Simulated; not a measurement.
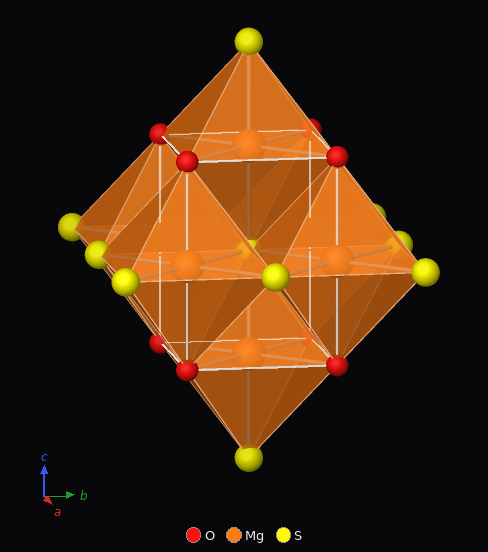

The figure gives a polyhedral picture of the atoms, viewed slightly off an axis. The outline marks the conventional unit cell. A few atoms beyond the faces are included.

Mg2SO, space group P4/mmm (No. 123), a = 3.408 Å, b = 3.408 Å, c = 4.734 Å, α = 90.00°, β = 90.00°, γ = 90.00°. The cell started as a structure type filled with these elements by a generator (whether the compound takes this form wasn't checked). The cell was then strained or its atoms displaced on purpose. It went into a calculation with the program.

This one geometry was computed with an electronic-structure code (DFT, plane waves, PAW) at three levels of theory: PBE, HSE06 and r2SCAN. It was relaxed with r2SCAN and then strained.

Question: Which level gives the highest pressure at this volume, and what does that say about its equilibrium volume?

Answer: Highest: PBE (3.0 GPa), which points to the largest equilibrium volume. Lowest, with the smallest volume: HSE06 (0.3 GPa) and r2SCAN (0.7 GPa). Levels within 0.5 GPa of each other can't be told apart.

Question: How does the band gap change with the level of theory?

Answer: PBE: a gap of 3.23 eV, direct; r2SCAN: a gap of 4.02 eV, direct; HSE06: a gap of 4.56 eV, direct.

Question: Collect the results in a table.

Answer:
| level | cutoff (eV) | k-mesh of the run's cell | gap (eV) | pressure (GPa) |
| --- | --- | --- | --- | --- |
| PBE | 420 | 8×8×6 | 3.23 | 3.0 |
| HSE06 | 420 | 6×6×4 | 4.56 | 0.3 |
| r2SCAN | 500 | 8×8×6 | 4.02 | 0.7 |

Gaps are taken on the k-mesh, the band path or extra points of each run.

Wall times with 4 atoms in the input: PBE single point, 1.9 s; r2SCAN single point, 5.2 s; HSE06 single point, 51 s. They ran on 4 threads of Arm Neoverse N1. Launch command: `dft run input.yaml --threads 4 --pin off --max-ram 3686MiB --backend cpu --events-out ev --progress --plain --runs-dir out`. This isn't a like-for-like benchmark. The hosts were shared, and the program was a development build.
